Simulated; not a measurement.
# I(V) of Rh(111) + 1 layer Pd(111) / 5.0 Å vacuum / Rh(111)

What do a few layers of another metal do to the tunnel current? Case: Rh(111) + 1 layer Pd(111) / 5.0 Å vacuum / Rh(111).

Calculated with an electronic-structure code; plane-wave DFT, PBE, PAW files; density and current solved under bias between two reservoirs (Landauer), atoms on ideal sites; PAW set soft_1.

## (1) The starting structure

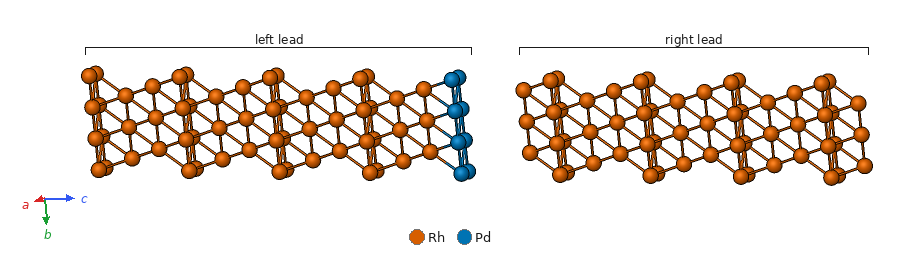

The starting structure, seen from the side, with the c axis across the page (rhodium orange, palladium blue). 1×3×1 cells are drawn. Some periodic images of atoms are drawn too.

The cell holds 25 atoms: 24 Rh and 1 Pd. Cell: a = 2.689 Å, b = 2.689 Å, c = 69.578 Å, α = 90.0°, β = 90.0°, γ = 120.0°. It derives from Rh and Pd. Regions: left lead, 13 atoms (12 Rh and 1 Pd); right lead, 12 atoms (12 Rh). Vacuum lies along c.

## (2) Current against voltage

The density is solved on a 8×8 mesh with one point along the slab's normal, since vacuum closes the cell; the transmission takes a finer 18×18 mesh, because tunnelling weighs small parts of the zone. The current is taken at 300 K, and the energy step of 0.036 eV resolves that Fermi function; the density is filled with the wider smearing of 0.1 eV, which the coarser mesh needs. The outer part of each lead acts as a reservoir. Both signs of the bias are run because the two electrodes differ.

input.yaml

```yaml
crystal:
  lattice:
    - [2.6891977995, 0.0, 0.0]
    - [-1.3445988998, 2.3289136102, 0.0]
    - [0.0, 0.0, 69.5783877248]
  atoms:
    - { symbol: Rh, position: [0.0, 0.0, 0.1006059529] }
    - { symbol: Rh, position: [0.3333333333, 0.6666666667, 0.132163465] }
    - { symbol: Rh, position: [0.6666666667, 0.3333333333, 0.163720977] }
    - { symbol: Rh, position: [0.0, 0.0, 0.1952784891] }
    - { symbol: Rh, position: [0.3333333333, 0.6666666667, 0.2268360011] }
    - { symbol: Rh, position: [0.6666666667, 0.3333333333, 0.2583935132] }
    - { symbol: Rh, position: [0.0, 0.0, 0.2899510252] }
    - { symbol: Rh, position: [0.3333333333, 0.6666666667, 0.3215085372] }
    - { symbol: Rh, position: [0.6666666667, 0.3333333333, 0.3530660493] }
    - { symbol: Rh, position: [0.0, 0.0, 0.3846235613] }
    - { symbol: Rh, position: [0.3333333333, 0.6666666667, 0.4161810734] }
    - { symbol: Rh, position: [0.6666666667, 0.3333333333, 0.4477385854] }
    - { symbol: Pd, position: [0.0, 0.0, 0.4804000196] }
    - { symbol: Rh, position: [0.6666666667, 0.3333333333, 0.5522614146] }
    - { symbol: Rh, position: [0.0, 0.0, 0.5838189266] }
    - { symbol: Rh, position: [0.3333333333, 0.6666666667, 0.6153764387] }
    - { symbol: Rh, position: [0.6666666667, 0.3333333333, 0.6469339507] }
    - { symbol: Rh, position: [0.0, 0.0, 0.6784914628] }
    - { symbol: Rh, position: [0.3333333333, 0.6666666667, 0.7100489748] }
    - { symbol: Rh, position: [0.6666666667, 0.3333333333, 0.7416064868] }
    - { symbol: Rh, position: [0.0, 0.0, 0.7731639989] }
    - { symbol: Rh, position: [0.3333333333, 0.6666666667, 0.8047215109] }
    - { symbol: Rh, position: [0.6666666667, 0.3333333333, 0.836279023] }
    - { symbol: Rh, position: [0.0, 0.0, 0.867836535] }
    - { symbol: Rh, position: [0.3333333333, 0.6666666667, 0.8993940471] }
kpoints:
  mp_grid: { grid: [8, 8, 1] }
hamiltonian:
  xc: pbe
  pseudopotentials: { kind: paw, paw: { folder: soft_1 } }
scf:
  occupations: { method: fermi_dirac, width: 0.1 }
  max_iter: 80
output:
  current_voltage:
    leads: [[5, 6], [18, 19]]
    bias: [0.5, -0.5, 1.0, -1.0]
    kmesh: [18, 18]
    de: 0.036
    electrode_ends: [12, 13]
  write_potential: true
  write_density: true
  volumetric_format: npy
  elf: true
```

The run is started by

```
> dft run input.yaml --threads 4 --pin off --max-ram 15360MiB --backend cpu --events-out ev --progress --plain --runs-dir out
```

Numbers of over 12 decimals in the logs are rounded to 6 here.

The log of the run:

```text
Engine: dft, aarch64-unknown-linux-gnu
Pseudopotentials: kind: paw
Pseudopotential: Rh, paw, valence charge 17, recommended cutoff 420 eV (normal), soft_1/Rh.paw
Pseudopotential: Pd, paw, valence charge 18, recommended cutoff 420 eV (normal), soft_1/Pd.paw
Functional definition: PBE
  parameter kappa = 0.804
  parameter beta = 0.066725
  exchange = pbe_x(kappa = kappa, mu = beta*pi^2/3)
  correlation = pbe_c(beta = beta)
Crystal: 25 atoms, lattice volume = 435.763 Å³
Basis set: ecut = 420 eV, 8651 PW (Γ)
Bands: 256, of which v1, the nominal top of the filled ones, is band 213 counted from 1 (212 counted from 0)
Symmetry: 6 space group operations
Space group: P3m1 (ITA 156), of the structure as read, at distance tolerance 7.6e-5 Å
k-points: 10 of 64 (time reversal used)
Non-local potential: Rh, projectors of the file, l = 0: 3, l = 1: 2, l = 2: 2, l = 3: 1
Non-local potential: Pd, projectors of the file, l = 0: 2, l = 1: 2, l = 2: 2, l = 3: 1
PAW form: soft (Blöchl's): semilocal exchange-correlation on the pseudo side does not see the compensation charge
PAW one-centre angular grid: Rh, 590 points (default); XC on 64 Gauss nodes
PAW one-centre angular grid: Pd, 590 points (default); XC on 64 Gauss nodes
Initial wavefunctions: pseudopotential atomic-orbital guess
Functional: x = pbe(κ = 0.804, μ = 0.219515), c = pbe(β = 0.066725)
SCF iter   1: F=—  HF=-160660.694460 eV  |F-HF|=—  |Δ(HF+E_count)|=         —  Δρ=1.64e-1  dr2=2.83e3  ethr=3.10e-3  ⟨swp⟩=6.0  Hψ=9598  notcnv=0  defer=56
preconditioner: auto → LDOS  [metal: Δε(μ)=0.019 eV  Ē_g=6.319 eV  σ=0.100 eV  W_gap=0.05  n_scr=102 (ndim 8)  ℏωp=26.7 eV  f_vac=0.190  D(μ)=39.03/eV (n_scr^D=490)  β→1.0]
SCF iter   2: F=—  HF=-160659.455649 eV  |F-HF|=—  |Δ(HF+E_count)|=    1.24e0  Δρ=1.30e-1  dr2=1.02e2  ethr=3.10e-3  ⟨swp⟩=3.1  Hψ=6798  notcnv=0  defer=99
SCF iter   3: F=—  HF=-160641.345875 eV  |F-HF|=—  |Δ(HF+E_count)|=    1.81e1  Δρ=2.42e-2  dr2=8.00e1  ethr=3.10e-3  ⟨swp⟩=3.0  Hψ=6129  notcnv=0  defer=134
SCF iter   4: F=—  HF=-160640.972300 eV  |F-HF|=—  |Δ(HF+E_count)|=   3.74e-1  Δρ=1.53e-2  dr2=3.48e1  ethr=3.10e-3  ⟨swp⟩=2.2  Hψ=2941  notcnv=0  defer=126
SCF iter   5: F=—  HF=-160640.779017 eV  |F-HF|=—  |Δ(HF+E_count)|=   1.93e-1  Δρ=7.93e-3  dr2=8.12e0  ethr=3.10e-3  ⟨swp⟩=1.8  Hψ=2774  notcnv=0  defer=108
SCF iter   6: F=—  HF=-160640.697826 eV  |F-HF|=—  |Δ(HF+E_count)|=   8.12e-2  Δρ=5.25e-3  dr2=4.50e0  ethr=1.91e-3  ⟨swp⟩=2.3  Hψ=3577  notcnv=0  defer=106
SCF iter   7: F=—  HF=-160640.683856 eV  |F-HF|=—  |Δ(HF+E_count)|=   1.40e-2  Δρ=2.34e-3  dr2=1.76e0  ethr=1.06e-3  ⟨swp⟩=1.6  Hψ=3202  notcnv=0  defer=105
SCF iter   8: F=—  HF=-160640.674334 eV  |F-HF|=—  |Δ(HF+E_count)|=   9.52e-3  Δρ=5.31e-4  dr2=6.74e-2  ethr=4.12e-4  ⟨swp⟩=1.5  Hψ=2708  notcnv=0  defer=105
SCF iter   9: F=—  HF=-160640.673614 eV  |F-HF|=—  |Δ(HF+E_count)|=   7.20e-4  Δρ=1.74e-4  dr2=9.98e-4  ethr=1.58e-5  ⟨swp⟩=1.6  Hψ=2845  notcnv=0  defer=105
SCF iter  10: F=—  HF=-160640.673610 eV  |F-HF|=—  |Δ(HF+E_count)|=   3.80e-6  Δρ=1.30e-4  dr2=1.07e-3  ethr=2.34e-7  ⟨swp⟩=2.0  Hψ=3947  notcnv=0  defer=105
SCF iter  11: F=—  HF=-160640.673619 eV  |F-HF|=—  |Δ(HF+E_count)|=   8.38e-6  Δρ=1.26e-4  dr2=1.47e-3  ethr=2.34e-7  ⟨swp⟩=1.3  Hψ=2555  notcnv=0  defer=105
SCF iter  12: F=—  HF=-160640.673599 eV  |F-HF|=—  |Δ(HF+E_count)|=   1.91e-5  Δρ=6.04e-5  dr2=2.95e-4  ethr=2.34e-7  ⟨swp⟩=1.1  Hψ=2465  notcnv=0  defer=105
SCF iter  13: F=—  HF=-160640.673601 eV  |F-HF|=—  |Δ(HF+E_count)|=   2.06e-6  Δρ=1.64e-5  dr2=1.19e-5  ethr=6.93e-8  ⟨swp⟩=1.5  Hψ=2703  notcnv=0  defer=105
SCF iter  14: F=—  HF=-160640.674155 eV  |F-HF|=—  |Δ(HF+E_count)|=   5.54e-4  Δρ=1.88e-6  dr2=1.08e-7  ethr=2.81e-9  ⟨swp⟩=1.7  Hψ=3302  notcnv=0  defer=105
SCF iter  15: F=-160640.674155 eV  HF=-160640.674155 eV  |F-HF|=1.82e-8  |Δ(HF+E_count)|=   2.79e-8  Δρ=1.92e-6  dr2=1.94e-8  ethr=2.35e-11  ⟨swp⟩=12.3  Hψ=7876  notcnv=0
SCF 1 converged in 15 iterations: F = -160640.674155 eV  dr2 = 1.94e-8
  greatest PAW one-centre occupation: 1.000 electrons in one spin orbital (limit 2), on the Rh atom at site 10 (counted from 0), in its partial waves of l = 0
bias +0 V, iteration  1: dr2 4.77e-2 eV, mean Fermi level 16.5872 eV
bias +0 V, iteration  2: dr2 2.78e-3 eV, mean Fermi level 16.5878 eV
bias +0 V, iteration  3: dr2 6.37e-4 eV, mean Fermi level 16.5865 eV
bias +0 V, iteration  4: dr2 2.48e-5 eV, mean Fermi level 16.5881 eV
bias +0 V, iteration  5: dr2 4.23e-6 eV, mean Fermi level 16.5888 eV
bias +0 V, iteration  6: dr2 4.17e-7 eV, mean Fermi level 16.5890 eV
bias +0 V, iteration  7: dr2 5.68e-8 eV, mean Fermi level 16.5890 eV
bias +0.5 V, iteration  1: dr2 2.61e3 eV, mean Fermi level 16.5720 eV
bias +0.5 V, iteration  2: dr2 5.54e2 eV, mean Fermi level 16.5900 eV
bias +0.5 V, iteration  3: dr2 7.90e-1 eV, mean Fermi level 16.5748 eV
bias +0.5 V, iteration  4: dr2 9.04e-2 eV, mean Fermi level 16.5803 eV
bias +0.5 V, iteration  5: dr2 6.17e-3 eV, mean Fermi level 16.5814 eV
bias +0.5 V, iteration  6: dr2 7.64e-5 eV, mean Fermi level 16.5816 eV
bias +0.5 V, iteration  7: dr2 2.77e-5 eV, mean Fermi level 16.5816 eV
bias +0.5 V, iteration  8: dr2 7.48e-5 eV, mean Fermi level 16.5816 eV
bias +0.5 V, iteration  9: dr2 3.11e-6 eV, mean Fermi level 16.5816 eV
bias +0.5 V, iteration 10: dr2 3.13e-6 eV, mean Fermi level 16.5816 eV
bias +0.5 V, iteration 11: dr2 4.12e-7 eV, mean Fermi level 16.5816 eV
bias +0.5 V, iteration 12: dr2 6.45e-9 eV, mean Fermi level 16.5816 eV
bias -0.5 V, iteration  1: dr2 8.77e-4 eV, mean Fermi level 16.5964 eV
bias -0.5 V, iteration  2: dr2 1.54e-4 eV, mean Fermi level 16.5963 eV
bias -0.5 V, iteration  3: dr2 2.57e-5 eV, mean Fermi level 16.5965 eV
bias -0.5 V, iteration  4: dr2 5.52e-7 eV, mean Fermi level 16.5964 eV
bias -0.5 V, iteration  5: dr2 6.15e-8 eV, mean Fermi level 16.5964 eV
bias +1 V, iteration  1: dr2 1.93e-2 eV, mean Fermi level 16.5740 eV
bias +1 V, iteration  2: dr2 2.59e-3 eV, mean Fermi level 16.5726 eV
bias +1 V, iteration  3: dr2 1.78e-4 eV, mean Fermi level 16.5720 eV
bias +1 V, iteration  4: dr2 3.04e-4 eV, mean Fermi level 16.5728 eV
bias +1 V, iteration  5: dr2 1.44e-5 eV, mean Fermi level 16.5724 eV
bias +1 V, iteration  6: dr2 3.14e-6 eV, mean Fermi level 16.5722 eV
bias +1 V, iteration  7: dr2 1.33e-7 eV, mean Fermi level 16.5722 eV
bias +1 V, iteration  8: dr2 5.45e-8 eV, mean Fermi level 16.5722 eV
bias -1 V, iteration  1: dr2 1.55e-1 eV, mean Fermi level 16.6062 eV
bias -1 V, iteration  2: dr2 1.80e-3 eV, mean Fermi level 16.6023 eV
bias -1 V, iteration  3: dr2 2.08e-3 eV, mean Fermi level 16.6024 eV
bias -1 V, iteration  4: dr2 2.84e-4 eV, mean Fermi level 16.6035 eV
bias -1 V, iteration  5: dr2 6.76e-6 eV, mean Fermi level 16.6027 eV
bias -1 V, iteration  6: dr2 3.39e-6 eV, mean Fermi level 16.6026 eV
bias -1 V, iteration  7: dr2 2.02e-7 eV, mean Fermi level 16.6026 eV
bias -1 V, iteration  8: dr2 1.28e-7 eV, mean Fermi level 16.6026 eV
bias -1 V, iteration  9: dr2 4.23e-9 eV, mean Fermi level 16.6026 eV
transmission: 163 of 1628 steps passed
transmission: 326 of 1628 steps passed
[...]
transmission: 1665 of 1665 steps passed
WARN: The output density's exchange-correlation potential varies sharply where the density is thin. Do not read a vacuum level from v_tot or v_xc, or from such a field of the output density. On a cell that repeats whose density bears no net charge and no dipole along the vacuum's axis use v_es (v_loc + v_h of the components); under efield.dipole_correction with no amplitude use v_es + v_field, which holds any externa [...]
SCF converged after 15 iterations
Free energy (F): -160640.674155 eV
Harris-Foulkes:  -160640.674155 eV  (|F-HF|=1.82e-8)
Internal energy: -160639.354851 eV  (E = F + TS)
E sigma→0 (E₀):  -160640.014503 eV
Entropy (-TS):   -1.319304 eV (-52.772 meV/atom)
Fermi energy:    16.586079 eV
--- Per-component energies (eV) ---
  E_band       = -4580.483628
  E_kinetic    = 13344.806153
  E_local      = -762411.703289  (includes V_loc(G=0)·N_el)
  E_nonlocal   = 7531.873459
  E_hartree    = 375284.646543
  E_xc         = -4979.817172
  E_vxc        = -6250.155345  (∫ρ·V_xc dr)
  E_paw        = -90292.654892  (= ΣΔE_a)
  E_vpaw       = -7364.584694  (= ΣTr[D̂ρ^β])
  E_aug_tail   = 0.002162  (compensation charges beyond the density's cutoff)
  E_ewald      = 300883.492185
  E_smearing   = -1.319304  (= −TS)
  E_closure    = -0.000000  (closes the sum)
  Σ components = -160640.674155   (vs F -160640.674155, Δ=0.00e0)
--- Band table (eV; the first three rows and the last of 10) ---
  k-point 0: bands = [... 209 lower, 15.5666, 15.5903, 15.5903, 15.6401, 15.6401, 15.6668, 15.6668, 15.8113, ... 39 higher]
  k-point 1: bands = [... 209 lower, 15.3766, 15.4244, 15.4792, 15.5198, 15.5397, 15.5883, 15.6211, 15.6728, ... 39 higher]
  k-point 2: bands = [... 209 lower, 15.5488, 15.6151, 15.6259, 15.6636, 15.7505, 15.7714, 15.8775, 15.9080, ... 39 higher]
  k-point 9: bands = [... 209 lower, 16.7385, 16.7681, 16.7883, 16.8074, 16.9106, 16.9118, 16.9263, 16.9441, ... 39 higher]
--- Current–voltage curve ---
  leads      : [5, 6] from 7.00 to 31.15 and [18, 19] from 38.43 to 62.58 Å, reservoirs outside 22.37 and 47.21
  electrodes : end at 33.43 and 38.43 Å
  density    : 274 bands, filled at a thermal energy of 1.000e-1 eV; current at 300 K
  bias (V)   current (A)   every other point   every other energy   edges, levels   drop (V)   electrons moved   misfit (meV)   iterations
        +0      0.0000e0            0.0000e0             0.0000e0        0.0000e0     +0.000            0.00e0           26.5   7
      +0.5     2.2809e-6           2.1919e-6            2.2849e-6       3.0532e-9     +0.491           7.27e-3           26.6   12
      -0.5    -2.4883e-6          -2.3953e-6           -2.4916e-6       5.4094e-9     -0.490          -7.17e-3           26.5   5
        +1     3.9445e-6           3.7387e-6            3.9475e-6       2.4214e-9     +0.983           1.40e-2           26.9   8
        -1    -5.2988e-6          -5.3793e-6           -5.2950e-6      7.8395e-10     -0.977          -1.32e-2           26.4   9
  At 0 V the conductance is 4.8739e-6 S, 7.7821e13 S/m².
```

It took 16 min on 4 threads of Arm Neoverse V1, shared host; peak memory 3.3 GiB; 53 min of CPU time.

Numbers from this step:

| Item | Value |
| --- | --- |
| free energy | -160640.6742 eV |
| energy at zero smearing | -160640.0145 eV |
| Fermi energy | 16.59 eV |
| conductance at 0 V | 7.78e13 S/m² |
| conductance at 0 V per cell | 0.06290 G₀ |
| current at 0.5 V | 2.28e-6 A |
| voltage drop at 0.5 V | 0.4907 V |
| current at -0.5 V | -2.49e-6 A |
| voltage drop at -0.5 V | -0.4901 V |
| current at 1 V | 3.94e-6 A |
| voltage drop at 1 V | 0.9826 V |
| current at -1 V | -5.30e-6 A |
| voltage drop at -1 V | -0.9774 V |
| cell area | 6.263 Å² |
| I/V at the lowest positive bias, per cell | 0.05888 G₀ |

Cell area 6.263 Å². The current through one cell, I by bias:

| bias (V) | current through one cell, I (μA) |
| --- | --- |
| -1.000 | -5.30 |
| -0.500 | -2.49 |
| 0.000 | 0 |
| 0.500 | 2.28 |
| 1.000 | 3.94 |

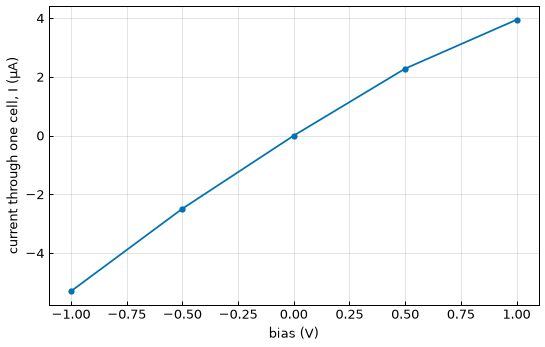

Current through one cell, I, plotted against bias.

Curves for up to five of the biases; the window between the two Fermi levels is ±V/2. The transmission per spin, zone mean by energy, zero at the mean Fermi level; read off at these points:

| energy (eV) | 0 V | 0.5 V | -0.5 V | 1 V | -1 V |
| --- | --- | --- | --- | --- | --- |
| -0.792 | - | - | - | 0.0500 | 0.0652 |
| -0.648 | - | - | - | 0.0545 | 0.0543 |
| -0.504 | - | 0.0520 | 0.0808 | 0.0442 | 0.0704 |
| -0.360 | - | 0.0527 | 0.0629 | 0.0440 | 0.0718 |
| -0.216 | 0.0642 | 0.0531 | 0.0599 | 0.0437 | 0.0747 |
| -0.108 | 0.0631 | 0.0571 | 0.0604 | 0.0481 | 0.0648 |
| -0.072 | 0.0594 | 0.0605 | 0.0612 | 0.0464 | 0.0631 |
| 0.000 | 0.0643 | 0.0579 | 0.0663 | 0.0646 | 0.0621 |
| 0.072 | 0.0628 | 0.0629 | 0.0675 | 0.0457 | 0.0609 |
| 0.180 | 0.0644 | 0.0593 | 0.0650 | 0.0551 | 0.0641 |
| 0.216 | 0.0637 | 0.0676 | 0.0627 | 0.0540 | 0.0669 |
| 0.360 | - | 0.0604 | 0.0656 | 0.0579 | 0.0721 |
| 0.504 | - | 0.0611 | 0.0637 | 0.0638 | 0.0680 |
| 0.648 | - | - | - | 0.0684 | 0.0706 |
| 0.792 | - | - | - | 0.0737 | 0.0739 |

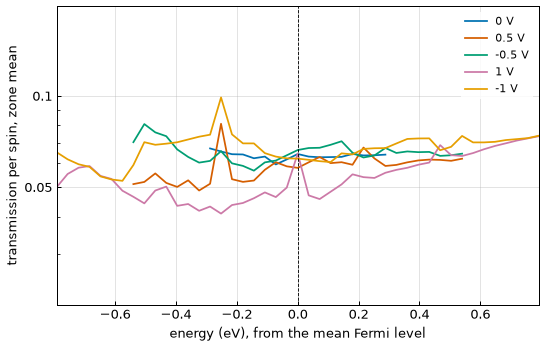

Transmission per spin, zone mean, plotted against energy.

Table of open channels of the leads at 0 V, zone mean by energy, zero at the Fermi level:

| energy (eV) | channels left | channels right |
| --- | --- | --- |
| -0.288 | 1.74 | 1.74 |
| -0.252 | 1.69 | 1.69 |
| -0.216 | 1.69 | 1.69 |
| -0.180 | 1.63 | 1.63 |
| -0.144 | 1.63 | 1.63 |
| -0.108 | 1.69 | 1.65 |
| -0.072 | 1.65 | 1.65 |
| -0.036 | 1.74 | 1.74 |
| 0.000 | 1.78 | 1.78 |
| 0.036 | 1.78 | 1.78 |
| 0.072 | 1.83 | 1.83 |
| 0.108 | 1.91 | 1.91 |
| 0.144 | 1.96 | 1.96 |
| 0.180 | 1.89 | 1.89 |
| 0.216 | 1.96 | 1.96 |
| 0.252 | 1.93 | 1.93 |
| 0.288 | 1.98 | 1.98 |

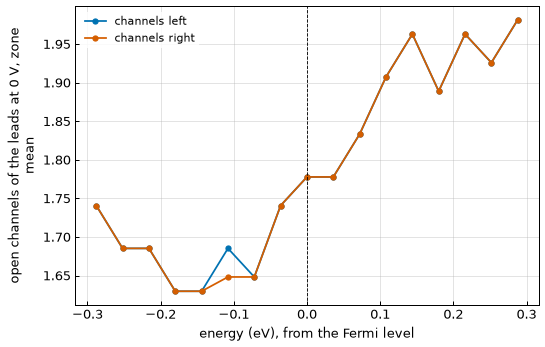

Open channels of the leads at 0 V, zone mean, plotted against energy.

The Hartree potential energy less that at 0 V, planar mean by z:

| z (Å) | 0.5 V (eV) | -0.5 V (eV) | 1 V (eV) | -1 V (eV) |
| --- | --- | --- | --- | --- |
| 0 | -0.0101 | 0.00432 | -0.0182 | 0.0113 |
| 10 | 0.242 | -0.242 | 0.483 | -0.485 |
| 20 | 0.240 | -0.240 | 0.479 | -0.480 |
| 30 | 0.237 | -0.235 | 0.474 | -0.466 |
| 40 | -0.252 | 0.253 | -0.502 | 0.500 |
| 50 | -0.253 | 0.252 | -0.508 | 0.501 |
| 60 | -0.257 | 0.257 | -0.517 | 0.513 |

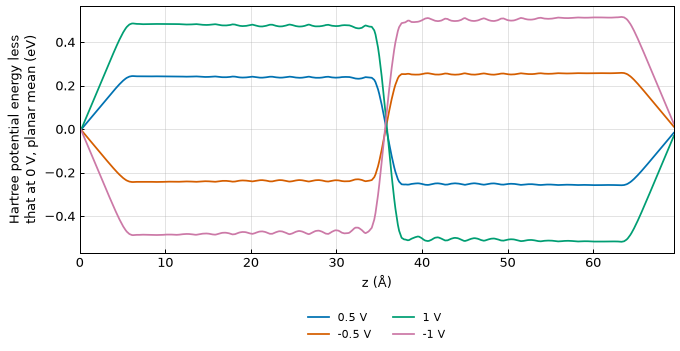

Hartree potential energy less that at 0 V, planar mean against z.

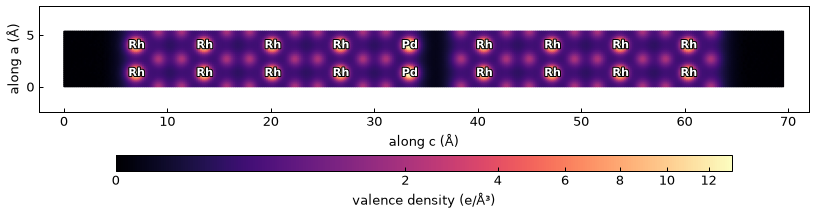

Valence density in the ca plane at fractional y = 0.000, with atoms of Rh and Pd within 0.2 Å of it. It is the smooth field of the valence electrons, not physical close to the nuclei. The map starts off the cell's origin, so that atoms lie inside it. The colour scale is stretched toward low values.

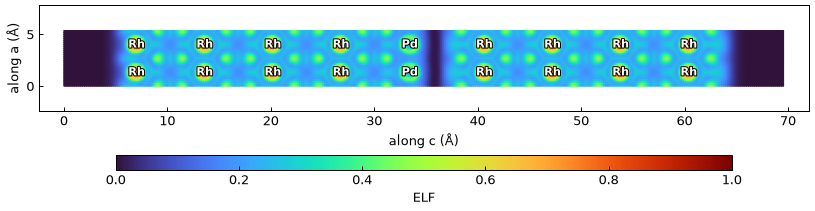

ELF in the ca plane at fractional y = 0.000, with atoms of Rh and Pd within 0.2 Å of it. It is the smooth field of the valence electrons, not physical close to the nuclei. The map starts off the cell's origin, so that atoms lie inside it.

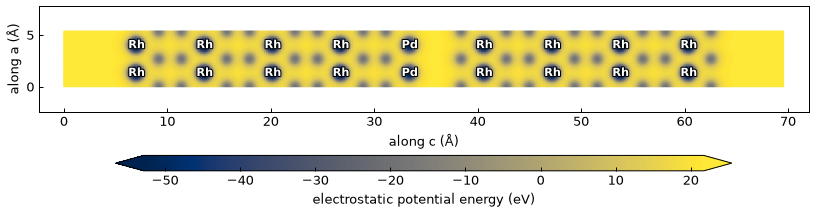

Electrostatic potential energy in the ca plane at fractional y = 0.000, with atoms of Rh and Pd within 0.2 Å of it. With pseudopotentials it is smooth inside the atoms' cores, unlike the true potential. The map starts off the cell's origin, so that atoms lie inside it.

The biased cycles converged, and the potential of a lead differs from one period to the next by at most 27 meV, within some hundredths of an eV as wanted.

By hand: at 1 V the transmission averages 0.0507 per spin between −V/2 and V/2, so I ≈ G0 T V = 7.748×10⁻⁵ S × 0.0507 × 1 V = 3.9e-6 A, against 3.9e-6 A from the program's sum.

## (3) Slope of the curve

This step: plane-wave DFT, PBE, PAW files; density and current solved under bias between two reservoirs (Landauer), differences of the sweep; PAW set soft_1.

Table of dI/dV by differences by bias:

| bias (V) | dI/dV by differences (G0 a cell) |
| --- | --- |
| -0.750 | 0.0725 |
| -0.250 | 0.0642 |
| 0.250 | 0.0589 |
| 0.750 | 0.0429 |

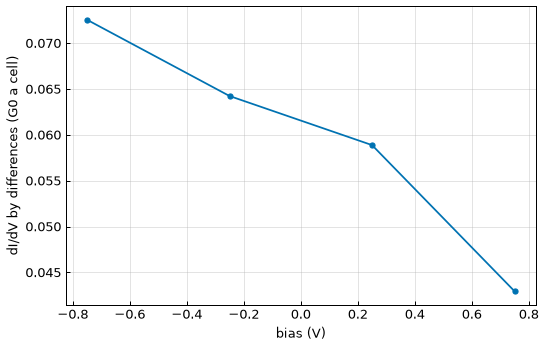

dI/dV by differences, plotted against bias.

Rectification, by row:

| \|V\| (V) | I(+V) / \|I(-V)\| |
| --- | --- |
| 0.5 | 0.9166 |
| 1 | 0.7444 |

(Part 1 of 2 ends here.)

[Logs are printed without paths, hosts, clocks, repeated set-up lines and the standing remarks that a program may print on its own settings, such as how far it seeks lower states.]

[Hosts, paths, dates, database ids (printed as entryN), source tags and the programs' standing remarks are cut or masked in the printed files.]
